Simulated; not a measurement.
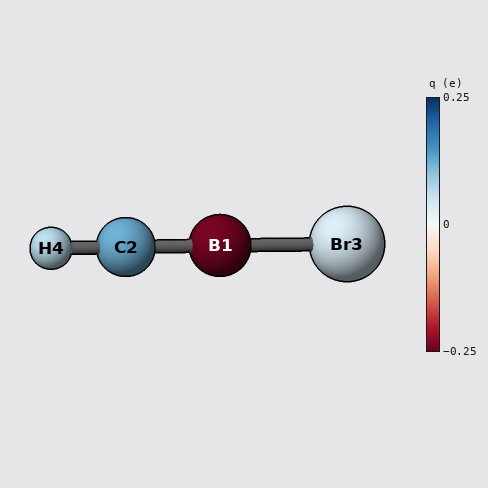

Atoms are coloured by their Mulliken charges. Charge 0, doublet. The geometry was computed by an optimisation with PBE-D4/def2-SVP. No frequency run is at hand to confirm it as a minimum. Method: UKS PBE-D4/def2-SVP.

List the Mulliken charges.

```
atom  value (e)
  B1      −0.24
  C2       0.12
 Br3       0.04
  H4       0.07
```

Mulliken values depend strongly on the basis set and can even reverse the polarity of a bond.

Timing: the run behind this (4 atoms in its input) took 72 s of wall time on 2 threads of Arm Neoverse V2. The host was shared, and the program was a development build.
